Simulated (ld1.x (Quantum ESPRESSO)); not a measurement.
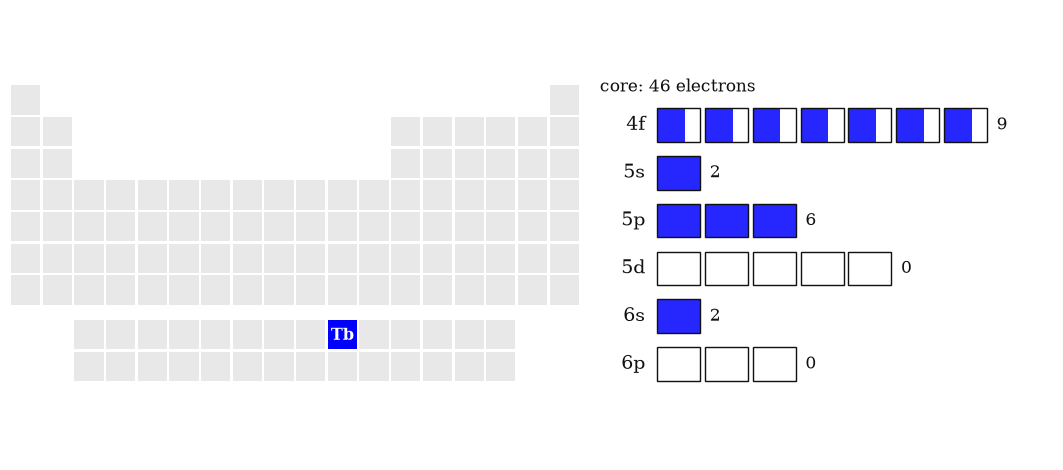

Left, the place of terbium in the periodic table; right, the valence shells of the reference configuration: a box for each of the 2l + 1 orbitals, shaded by the share of the shell that is filled, with the electron count at the right.

**Tb: pseudopotential generation (part 1 of 2)**

Terbium (Tb, Z = 65), core [Kr] 4d10, reference valence 4f9 5s2 5p6 5d0 6s2 6p0, valence charge 19. Computed at this level: PAW potential, LDA (PZ), scalar-relativistic, made with ld1.x (Quantum ESPRESSO) 7.5.

## The input
```
 &input
   title='Tb', zed=65., rel=1, dft='PZ', iswitch=3,
   config='[Xe] 4f9 5d0 6s2 6p0',
   nld=4, rlderiv=4.25, eminld=-5.0, emaxld=5.0, deld=0.02
 /
 &inputp
   pseudotype=3, lpaw=.true., tm=.true., lloc=-1, rcloc=2.65,
   nlcc=.true., new_core_ps=.true., rcore=1.32,
   which_augfun='PSQ', rmatch_augfun_nc=.true.,
   file_pseudopw='Tb.UPF', file_wfcaegen='ae.wfc', file_wfcncgen='nc.wfc', file_beta='beta', file_chi='chi', file_wfcusgen='us.wfc'
 /
8
5S  1  0   2.00   0.00  1.95  2.45  0.0
6S  2  0   2.00   0.00  1.95  2.45  0.0
5P  2  1   6.00   0.00  2.60  2.75  0.0
6P  3  1   0.00   0.00  2.60  2.75  0.0
5D  3  2   0.00   0.00  3.35  3.90  0.0
5D  3  2   0.00   0.75  3.35  3.90  0.0
4F  4  3   9.00   0.00  1.35  1.45  0.0
4F  4  3   0.00   2.05  1.35  1.45  0.0
 &test
   configts(1)='4f9 5s2 5p6 5d0 6s2 6p0'
 /
```

## Input of the test run
```
 &input
   title='Tb', zed=65., rel=1, dft='PZ', iswitch=2,
   config='[Xe] 4f9 5d0 6s2 6p0'
 /
 &test
   file_pseudo='Tb.UPF', nconf=10,
   configts(1)='4f9 5s2 5p6 5d0 6s2 6p0',
   configts(2)='4f9 5s2 5p6 5d0 6s1 6p0',
   configts(3)='4f9 5s2 5p6 5d0 6s0 6p0',
   configts(4)='4f8 5s2 5p6 5d0 6s0 6p0',
   configts(5)='4f9 5s2 5p6 5d1 6s1 6p0',
   configts(6)='4f7 5s2 5p6 5d0 6s0 6p0',
   configts(7)='4f9 5s2 5p6 5d0 6s0 6p2',
   configts(8)='4f9 5s2 5p6 5d0.5 6s1.5 6p0',
   configts(9)='4f9 5s2 5p6 5d0 6s2 6p0', lsdts(9)=1,
   configts(10)='4f9 5s2 5p6 5d0 6s1 6p0', lsdts(10)=1
 /
```

Hardware: 1 CPU thread, shared host.

Launched with:
```bash
ld1.x < Tb.in > Tb.out
```

## Log
```
     Program LD1 v.7.5
     --------------------------- All-electron run ----------------------------

     Tb
     scalar relativistic calculation

     atomic number is 65.00
     dft =PZ   lsd =0 sic =0 latt =0  beta=0.20 tr2=1.0E-14
     Exchange-correlation= PZ
                           (   1   1   0   0   0   0   0)
     mesh =1263 r(mesh) =  99.54529 a.u. xmin = -7.00 dx = 0.01250
     1 Ry =  13.60569312 eV, c = 137.03599908

     n l     nl                  e(Ry)          e(Ha)          e(eV)
     1 0     1S 1( 2.00)     -3808.2486     -1904.1243    -51813.8617
     2 0     2S 1( 2.00)      -631.3667      -315.6833     -8590.1810
     2 1     2P 1( 6.00)      -561.2554      -280.6277     -7636.2688
     3 0     3S 1( 2.00)      -139.9936       -69.9968     -1904.7095
     3 1     3P 1( 6.00)      -118.3734       -59.1867     -1610.5519
     4 0     4S 1( 2.00)       -27.6851       -13.8425      -376.6749
     4 1     4P 1( 6.00)       -20.5631       -10.2816      -279.7753
     3 2     3D 1(10.00)       -90.1469       -45.0734     -1226.5110
     5 0     5S 1( 2.00)        -3.4999        -1.7499       -47.6183
     5 1     5P 1( 6.00)        -1.8333        -0.9166       -24.9431
     4 2     4D 1(10.00)       -10.7880        -5.3940      -146.7786
     4 3     4F 1( 9.00)        -0.2378        -0.1189        -3.2354
     5 2     5D 1( 0.00)        -0.1077        -0.0538        -1.4650
     6 0     6S 1( 2.00)        -0.2834        -0.1417        -3.8565
     6 1     6P 1( 0.00)        -0.0898        -0.0449        -1.2217

     final scf error:  8.2E-15 reached in  29 iterations

     Etot =  -23402.436392 Ry,  -11701.218196 Ha, -318406.367881 eV

     Ekin =   25184.113231 Ry,   12592.056615 Ha,  342647.316191 eV
     Encl =  -57209.198598 Ry,  -28604.599299 Ha, -778370.799939 eV
     Eh   =    9118.915376 Ry,    4559.457688 Ha,  124069.164217 eV
     Exc  =    -496.266400 Ry,    -248.133200 Ha,   -6752.048350 eV

     normalization and overlap integrals

     s(1S/1S) =  1.000000  <r> =   0.0215  <r2> =    0.0006  r(max) =   0.0136
     s(2S/2S) =  1.000000  <r> =   0.0916  <r2> =    0.0099  r(max) =   0.0772
     s(2P/2P) =  1.000000  <r> =   0.0809  <r2> =    0.0080  r(max) =   0.0632
     s(3S/3S) =  1.000000  <r> =   0.2396  <r2> =    0.0656  r(max) =   0.2205
     s(3P/3P) =  1.000000  <r> =   0.2383  <r2> =    0.0658  r(max) =   0.2150
     s(4S/4S) =  1.000000  <r> =   0.5417  <r2> =    0.3314  r(max) =   0.5031
     s(4P/4P) =  1.000000  <r> =   0.5740  <r2> =    0.3749  r(max) =   0.5289
     s(3D/3D) =  1.000000  <r> =   0.2166  <r2> =    0.0551  r(max) =   0.1761
     s(5S/5S) =  1.000000  <r> =   1.3258  <r2> =    1.9816  r(max) =   1.1772
     s(5P/5P) =  1.000000  <r> =   1.5753  <r2> =    2.8326  r(max) =   1.3507
     s(4D/4D) =  1.000000  <r> =   0.6241  <r2> =    0.4524  r(max) =   0.5491
     s(4F/4F) =  1.000000  <r> =   0.9095  <r2> =    1.1626  r(max) =   0.5561
     s(5D/5D) =  1.000000  <r> =   3.3704  <r2> =   14.5080  r(max) =   2.1449
     s(6S/6S) =  1.000000  <r> =   4.1042  <r2> =   19.1961  r(max) =   3.4491
     s(6P/6P) =  1.000000  <r> =   5.8529  <r2> =   39.4880  r(max) =   4.8337

     ------------------------ End of All-electron run ------------------------

     --------------------- Generating PAW atomic setup --------------------

      Generating local potential from pseudized AE potential:
      Matching radius rcloc =   2.6500

      Local pseudo, rcloc= 2.653 Estimated cut-off energy=     3.51 Ry

      Computing core charge for nlcc:

       r > 1.33 : true rho core
      Core charge pseudized with two Bessel functions
      Integrated core pseudo-charge :   5.61
      Wfc-us  5S rcutus= 2.461  Estimated cut-off energy=     9.41 Ry
      Wfc-us  6S rcutus= 2.461  Estimated cut-off energy=    19.20 Ry
      Wfc-us  5P rcutus= 2.720  Estimated cut-off energy=    11.67 Ry
      Wfc-us  6P rcutus= 2.720  Estimated cut-off energy=    21.86 Ry
      Wfc-us  5D rcutus= 3.860  Estimated cut-off energy=     7.70 Ry
      Wfc-us  5D rcutus= 3.860  Estimated cut-off energy=    14.60 Ry
      Wfc-us  4F rcutus= 1.456  Estimated cut-off energy=    75.04 Ry
      Wfc-us  4F rcutus= 1.456  Estimated cut-off energy=   128.18 Ry

     Required augmentation: PSQ   radius:    3.900000
      Problem with multipole  5  2:  5  2 l3=  4      0.0000183
      Problem with multipole  5  2:  6  2 l3=  4     -0.0000208
      Problem with multipole  6  2:  6  2 l3=  4      0.0000179

     Q pseudized with Bessel functions
     Expected ecutrho=     348.9075 due to l1=  3   l2=  3

     Estimated PAW energy = -713.060170 Ryd

     The PAW screened D coefficients
    -0.22370     1.14863     0.00000     0.00000     0.00000     0.00000
     0.00000     0.00000
     1.14863     0.55824     0.00000     0.00000     0.00000     0.00000
     0.00000     0.00000
     0.00000     0.00000    -1.08478     0.07644     0.00000     0.00000
     0.00000     0.00000
     0.00000     0.00000     0.07644    -0.13167     0.00000     0.00000
     0.00000     0.00000
     0.00000     0.00000     0.00000     0.00000    -0.11874     0.02891
     0.00000     0.00000
     0.00000     0.00000     0.00000     0.00000     0.02891    -0.67583
     0.00000     0.00000
     0.00000     0.00000     0.00000     0.00000     0.00000     0.00000
    -3.47474    -4.10030
     0.00000     0.00000     0.00000     0.00000     0.00000     0.00000
    -4.10030   -13.45796

     The PAW descreened D coefficients (US)
    -0.06785    -0.25993     0.00000     0.00000     0.00000     0.00000
     0.00000     0.00000
    -0.25993    -1.05398     0.00000     0.00000     0.00000     0.00000
     0.00000     0.00000
     0.00000     0.00000     1.58020    -0.93625     0.00000     0.00000
     0.00000     0.00000
     0.00000     0.00000    -0.93625    -0.82988     0.00000     0.00000
     0.00000     0.00000
     0.00000     0.00000     0.00000     0.00000     0.39787     1.23841
     0.00000     0.00000
     0.00000     0.00000     0.00000     0.00000     1.23841    -5.60937
     0.00000     0.00000
     0.00000     0.00000     0.00000     0.00000     0.00000     0.00000
     3.41133    -1.36513
     0.00000     0.00000     0.00000     0.00000     0.00000     0.00000
    -1.36513   -16.05203

     ------------------- End of pseudopotential generation -------------------

     --------------------------- All-electron run ----------------------------

     Tb
     scalar relativistic calculation

     atomic number is 65.00
     dft = SLA  PZ   NOGX NOGC   lsd =0 sic =0 latt =0  beta=0.20 tr2=1.0E-14
     Exchange-correlation=  SLA  PZ   NOGX NOGC
                           (   1   1   0   0   0   0   0)
     mesh =1263 r(mesh) =  99.54529 a.u. xmin = -7.00 dx = 0.01250
     1 Ry =  13.60569312 eV, c = 137.03599908

     n l     nl                  e(Ry)          e(Ha)          e(eV)
     1 0     1S 1( 2.00)     -3808.2486     -1904.1243    -51813.8617
     2 0     2S 1( 2.00)      -631.3667      -315.6833     -8590.1810
     2 1     2P 1( 6.00)      -561.2554      -280.6277     -7636.2688
     3 0     3S 1( 2.00)      -139.9936       -69.9968     -1904.7095
     3 1     3P 1( 6.00)      -118.3734       -59.1867     -1610.5519
     4 0     4S 1( 2.00)       -27.6851       -13.8425      -376.6749
     4 1     4P 1( 6.00)       -20.5631       -10.2816      -279.7753
     3 2     3D 1(10.00)       -90.1469       -45.0734     -1226.5110
     5 0     5S 1( 2.00)        -3.4999        -1.7499       -47.6183
     5 1     5P 1( 6.00)        -1.8333        -0.9166       -24.9431
     4 2     4D 1(10.00)       -10.7880        -5.3940      -146.7786
     4 3     4F 1( 9.00)        -0.2378        -0.1189        -3.2354
     5 2     5D 1( 0.00)        -0.1077        -0.0538        -1.4650
     6 0     6S 1( 2.00)        -0.2834        -0.1417        -3.8565
     6 1     6P 1( 0.00)        -0.0898        -0.0449        -1.2217

     final scf error:  8.2E-15 reached in  29 iterations

     Etot =  -23402.436392 Ry,  -11701.218196 Ha, -318406.367881 eV

     Ekin =   25184.113231 Ry,   12592.056615 Ha,  342647.316191 eV
     Encl =  -57209.198598 Ry,  -28604.599299 Ha, -778370.799939 eV
     Eh   =    9118.915376 Ry,    4559.457688 Ha,  124069.164217 eV
     Exc  =    -496.266400 Ry,    -248.133200 Ha,   -6752.048350 eV

     normalization and overlap integrals

     s(1S/1S) =  1.000000  <r> =   0.0215  <r2> =    0.0006  r(max) =   0.0136
     s(2S/2S) =  1.000000  <r> =   0.0916  <r2> =    0.0099  r(max) =   0.0772
     s(2P/2P) =  1.000000  <r> =   0.0809  <r2> =    0.0080  r(max) =   0.0632
     s(3S/3S) =  1.000000  <r> =   0.2396  <r2> =    0.0656  r(max) =   0.2205
     s(3P/3P) =  1.000000  <r> =   0.2383  <r2> =    0.0658  r(max) =   0.2150
     s(4S/4S) =  1.000000  <r> =   0.5417  <r2> =    0.3314  r(max) =   0.5031
     s(4P/4P) =  1.000000  <r> =   0.5740  <r2> =    0.3749  r(max) =   0.5289
     s(3D/3D) =  1.000000  <r> =   0.2166  <r2> =    0.0551  r(max) =   0.1761
     s(5S/5S) =  1.000000  <r> =   1.3258  <r2> =    1.9816  r(max) =   1.1772
     s(5P/5P) =  1.000000  <r> =   1.5753  <r2> =    2.8326  r(max) =   1.3507
     s(4D/4D) =  1.000000  <r> =   0.6241  <r2> =    0.4524  r(max) =   0.5491
     s(4F/4F) =  1.000000  <r> =   0.9095  <r2> =    1.1626  r(max) =   0.5561
     s(5D/5D) =  1.000000  <r> =   3.3704  <r2> =   14.5080  r(max) =   2.1449
     s(6S/6S) =  1.000000  <r> =   4.1042  <r2> =   19.1961  r(max) =   3.4491
     s(6P/6P) =  1.000000  <r> =   5.8529  <r2> =   39.4880  r(max) =   4.8337

     ------------------------ End of All-electron run ------------------------

     Computing logarithmic derivative in   4.23923
     Computing logarithmic derivative in   4.23923
     Computing the partial wave expansion
     R is outside the sphere for l=    0 j= 0.00
     R is outside the sphere for l=    0 j= 0.00
     R is outside the sphere for l=    1 j= 0.00
     R is outside the sphere for l=    1 j= 0.00
     R is outside the sphere for l=    2 j= 0.00
     R is outside the sphere for l=    2 j= 0.00
     R is outside the sphere for l=    3 j= 0.00
     R is outside the sphere for l=    3 j= 0.00

     ---------------------- Testing the pseudopotential ----------------------

     Tb
     scalar relativistic calculation

     atomic number is 65.00   valence charge is 19.00
     dft = SLA  PZ   NOGX NOGC   lsd =0 sic =0 latt =0  beta=0.20 tr2=1.0E-14
     mesh =1263 r(mesh) =  99.54529 xmin = -7.00 dx = 0.01250

     n l     nl             e AE (Ry)        e PS (Ry)    De AE-PS (Ry)
     4 3     4F   1( 9.00)       -0.23780       -0.23792        0.00012
     1 0     5S   1( 2.00)       -3.49988       -3.49998        0.00010
     2 1     5P   1( 6.00)       -1.83328       -1.83337        0.00009
     3 2     5D   1( 0.00)       -0.10767       -0.10772        0.00005
     2 0     6S   1( 2.00)       -0.28345       -0.28348        0.00003
     3 1     6P   1( 0.00)       -0.08979       -0.08982        0.00003

     eps = 2.9E-15  iter = 11

     Etot =  -23402.436392 Ry,  -11701.218196 Ha, -318406.367881 eV
     Etotps =  -713.060181 Ry,    -356.530090 Ha,   -9701.678000 eV

     Ekin =     494.826633 Ry,     247.413316 Ha,    6732.459315 eV
     Encl =    -956.361501 Ry,    -478.180750 Ha,  -13011.961091 eV
     Ehrt =     244.740939 Ry,     122.370469 Ha,    3329.870106 eV
     Ecxc =    -496.266252 Ry,    -248.133126 Ha,   -6752.046331 eV
     (Ecc =      -9.437254 Ry,      -4.718627 Ha,    -128.400386 eV)

     ---------------------- End of pseudopotential test ----------------------
```

## Output of the test run (extracts)
```
     ---------------------- Testing the pseudopotential ----------------------

     Tb
     scalar relativistic calculation

     atomic number is 65.00   valence charge is 19.00
     dft =SLA  PZ   NOGX NOGC   lsd =0 sic =0 latt =0  beta=0.20 tr2=1.0E-14
     mesh =1263 r(mesh) =  99.54529 xmin = -7.00 dx = 0.01250

     n l     nl             e AE (Ry)        e PS (Ry)    De AE-PS (Ry)
     4 3     4F   1( 9.00)       -0.23780       -0.23792        0.00012
     1 0     5S   1( 2.00)       -3.49988       -3.49998        0.00010
     2 1     5P   1( 6.00)       -1.83328       -1.83337        0.00009
     3 2     5D   1( 0.00)       -0.10767       -0.10772        0.00005
     2 0     6S   1( 2.00)       -0.28345       -0.28348        0.00003
     3 1     6P   1( 0.00)       -0.08979       -0.08982        0.00003

     eps = 3.0E-15  iter = 11

     Etot =  -23402.436392 Ry,  -11701.218196 Ha, -318406.367880 eV
     Etotps =  -713.060181 Ry,    -356.530090 Ha,   -9701.678000 eV

     Ekin =     494.826633 Ry,     247.413316 Ha,    6732.459316 eV
     Encl =    -956.361501 Ry,    -478.180750 Ha,  -13011.961091 eV
     Ehrt =     244.740939 Ry,     122.370469 Ha,    3329.870106 eV
     Ecxc =    -496.266252 Ry,    -248.133126 Ha,   -6752.046331 eV
     (Ecc =      -9.437254 Ry,      -4.718627 Ha,    -128.400386 eV)

     ---------------------- End of pseudopotential test ----------------------

     ---------------------- Testing the pseudopotential ----------------------

     Tb
     scalar relativistic calculation

     atomic number is 65.00   valence charge is 19.00
     dft =SLA  PZ   NOGX NOGC   lsd =0 sic =0 latt =0  beta=0.20 tr2=1.0E-14
     mesh =1263 r(mesh) =  99.54529 xmin = -7.00 dx = 0.01250

     n l     nl             e AE (Ry)        e PS (Ry)    De AE-PS (Ry)
     4 3     4F   1( 9.00)       -0.71074       -0.70921       -0.00153
     1 0     5S   1( 2.00)       -3.97771       -3.97680       -0.00090
     2 1     5P   1( 6.00)       -2.30938       -2.30861       -0.00077
     3 2     5D   1( 0.00)       -0.53056       -0.53351        0.00294
     2 0     6S   1( 1.00)       -0.66222       -0.66212       -0.00010
     3 1     6P   1( 0.00)       -0.40729       -0.40728       -0.00001

     eps = 2.9E-15  iter = 15

     Etot =  -23401.967713 Ry,  -11700.983857 Ha, -318399.991181 eV
     Etotps =  -712.591360 Ry,    -356.295680 Ha,   -9695.299369 eV
     dEtot_ae =       0.468679 Ry
     dEtot_ps =       0.468821 Ry,   Delta E=      -0.000142 Ry

     Ekin =     494.524003 Ry,     247.262001 Ha,    6728.341827 eV
     Encl =    -947.179009 Ry,    -473.589504 Ha,  -12887.026926 eV
     Ehrt =     236.036122 Ry,     118.018061 Ha,    3211.435045 eV
     Ecxc =    -495.972477 Ry,    -247.986238 Ha,   -6748.049315 eV
     (Ecc =      -9.437254 Ry,      -4.718627 Ha,    -128.400386 eV)

     ---------------------- End of pseudopotential test ----------------------

     ---------------------- Testing the pseudopotential ----------------------

     Tb
     scalar relativistic calculation

     atomic number is 65.00   valence charge is 19.00
     dft =SLA  PZ   NOGX NOGC   lsd =0 sic =0 latt =0  beta=0.20 tr2=1.0E-14
     mesh =1263 r(mesh) =  99.54529 xmin = -7.00 dx = 0.01250

     n l     nl             e AE (Ry)        e PS (Ry)    De AE-PS (Ry)
     4 3     4F   1( 9.00)       -1.25877       -1.25723       -0.00154
     1 0     5S   1( 2.00)       -4.53248       -4.53289        0.00041
     2 1     5P   1( 6.00)       -2.85968       -2.86032        0.00065
     3 2     5D   1( 0.00)       -1.01154       -1.02678        0.01524  !
     2 0     6S   1( 0.00)       -1.05408       -1.05503        0.00096
     3 1     6P   1( 0.00)       -0.72871       -0.73081        0.00210

     eps = 2.4E-15  iter = 13

     Etot =  -23401.105456 Ry,  -11700.552728 Ha, -318388.259579 eV
     Etotps =  -711.728608 Ry,    -355.864304 Ha,   -9683.561034 eV
     dEtot_ae =       1.330936 Ry
     dEtot_ps =       1.331572 Ry,   Delta E=      -0.000637 Ry

     Ekin =     494.145699 Ry,     247.072850 Ha,    6723.194742 eV
     Encl =    -936.578862 Ry,    -468.289431 Ha,  -12742.804588 eV
     Ehrt =     226.382213 Ry,     113.191107 Ha,    3080.086919 eV
     Ecxc =    -495.677658 Ry,    -247.838829 Ha,   -6744.038107 eV
     (Ecc =      -9.437254 Ry,      -4.718627 Ha,    -128.400386 eV)

     ---------------------- End of pseudopotential test ----------------------

     ---------------------- Testing the pseudopotential ----------------------

     Tb
     scalar relativistic calculation

     atomic number is 65.00   valence charge is 19.00
     dft =SLA  PZ   NOGX NOGC   lsd =0 sic =0 latt =0  beta=0.20 tr2=1.0E-14
     mesh =1263 r(mesh) =  99.54529 xmin = -7.00 dx = 0.01250

     n l     nl             e AE (Ry)        e PS (Ry)    De AE-PS (Ry)
     4 3     4F   1( 8.00)       -2.54016       -2.85065        0.31048  !
     1 0     5S   1( 2.00)       -5.64095       -3.39811       -2.24285  !
     2 1     5P   1( 6.00)       -3.89357       -3.89357        0.00000
     3 2     5D   1( 0.00)       -1.83617       -1.83617        0.00000
     2 0     6S   1( 0.00)       -1.67643       -1.67643        0.00000
     3 1     6P   1( 0.00)       -1.25925       -1.25925        0.00000

     eps = 1.7E-16  iter = 17

     Etot =  -23399.222070 Ry,  -11699.611035 Ha, -318362.634804 eV
     Etotps =  -504.928567 Ry,    -252.464284 Ha,   -6869.903135 eV
     dEtot_ae =       3.214322 Ry
     dEtot_ps =     208.131614 Ry,   Delta E=    -204.917292 Ry

     Ekin =     -52.962839 Ry,     -26.481419 Ha,    -720.596131 eV
     Encl =       0.000000 Ry,       0.000000 Ha,       0.000000 eV
     Ehrt =       0.000000 Ry,       0.000000 Ha,       0.000000 eV
     Ecxc =    -451.965728 Ry,    -225.982864 Ha,   -6149.307004 eV
     (Ecc =      -9.437254 Ry,      -4.718627 Ha,    -128.400386 eV)

     ---------------------- End of pseudopotential test ----------------------

     ---------------------- Testing the pseudopotential ----------------------

     Tb
     scalar relativistic calculation

     atomic number is 65.00   valence charge is 19.00
     dft =SLA  PZ   NOGX NOGC   lsd =0 sic =0 latt =0  beta=0.20 tr2=1.0E-14
     mesh =1263 r(mesh) =  99.54529 xmin = -7.00 dx = 0.01250

     n l     nl             e AE (Ry)        e PS (Ry)    De AE-PS (Ry)
     4 3     4F   1( 9.00)       -0.17620       -0.18310        0.00691  !
     1 0     5S   1( 2.00)       -3.43215       -3.44029        0.00814  !
     2 1     5P   1( 6.00)       -1.76984       -1.77728        0.00744  !
     3 2     5D   1( 1.00)       -0.07855       -0.08322        0.00467
     2 0     6S   1( 1.00)       -0.26600       -0.26817        0.00217
     3 1     6P   1( 0.00)       -0.08612       -0.08666        0.00054

     eps = 7.6E-15  iter = 19

     Etot =  -23402.254025 Ry,  -11701.127013 Ha, -318403.886652 eV
     Etotps =  -712.878730 Ry,    -356.439365 Ha,   -9699.209229 eV
     dEtot_ae =       0.182367 Ry
     dEtot_ps =       0.181451 Ry,   Delta E=       0.000916 Ry

     Ekin =     494.350827 Ry,     247.175414 Ha,    6725.985652 eV
     Encl =    -956.659772 Ry,    -478.329886 Ha,  -13016.019282 eV
     Ehrt =     245.753963 Ry,     122.876982 Ha,    3343.653005 eV
     Ecxc =    -496.323748 Ry,    -248.161874 Ha,   -6752.828605 eV
     (Ecc =      -9.437254 Ry,      -4.718627 Ha,    -128.400386 eV)

     ---------------------- End of pseudopotential test ----------------------
```

(Continued in part 2.) Outcome of the run: generated, but the overlap operator is not positive, so unusable.

Time and hardware: the calculation behind this needed 4.2 s of wall time on one thread (processor not recorded).
